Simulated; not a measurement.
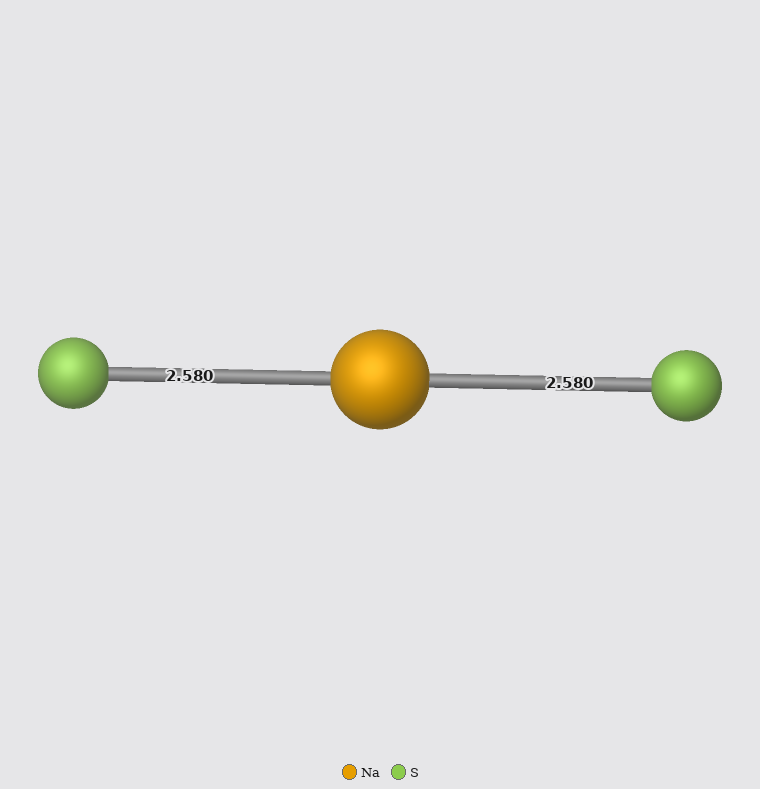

The surroundings of site Na1 (at 0.500, 0.500, 0.000) in Na₃SCl (Pm-3m), with bond lengths in Å.

Source of the atomic positions: the end point of a relaxation with the program, DFT, r2SCAN+rVV10, plane waves, PAW; the starting structure was generated, so it need not be a known form of this composition.

```
CELL_PARAMETERS angstrom
5.16095 0.00000 0.00000
0.00000 5.16095 0.00000
0.00000 0.00000 5.16095
ATOMIC_POSITIONS crystal
Cl 0.00000 0.00000 0.00000
S 0.50000 0.50000 0.50000
Na 0.50000 0.50000 0.00000
Na 0.50000 0.00000 0.50000
Na 0.00000 0.50000 0.50000
```

Bond valence s = exp((R0 − d)/b), R0 fitted to published crystal structures with b = 0.37 Å; R0 in Å: Na+–S 2.286.

**Calculate the bond-valence sum of Na1 from the bonds drawn.**

2 × 0.452 = 0.90 v.u., against a formal valence of 1: a close match.

**And over the whole structure?**

```
site              x, y, z  formal valence  bond-valence sum  difference
 Cl1  0.000, 0.000, 0.000              −1              0.22       -0.78
  S1  0.500, 0.500, 0.500              −2              2.71        0.71
 Na1  0.500, 0.500, 0.000              +1              0.97       -0.03
```

These sums include all anions within 5 Å. The global instability index (root mean square of the differences over all atoms) is 0.47 v.u.: above 0.2, which by the usual rule of thumb marks a strained structure, or a parameter that doesn't suit the bond.

Run time: the r2SCAN+rVV10 relaxation behind this (5 atoms in its input) took 18 s of wall time on 2 threads of AMD EPYC 7R13 (Zen 3), with a peak memory of 1 GiB. Command: `dft run input.yaml --threads 2 --pin off --max-ram 20275MiB --backend cpu --events-out ev --progress --plain --runs-dir out`. The host was shared with other jobs. The program was a development build.
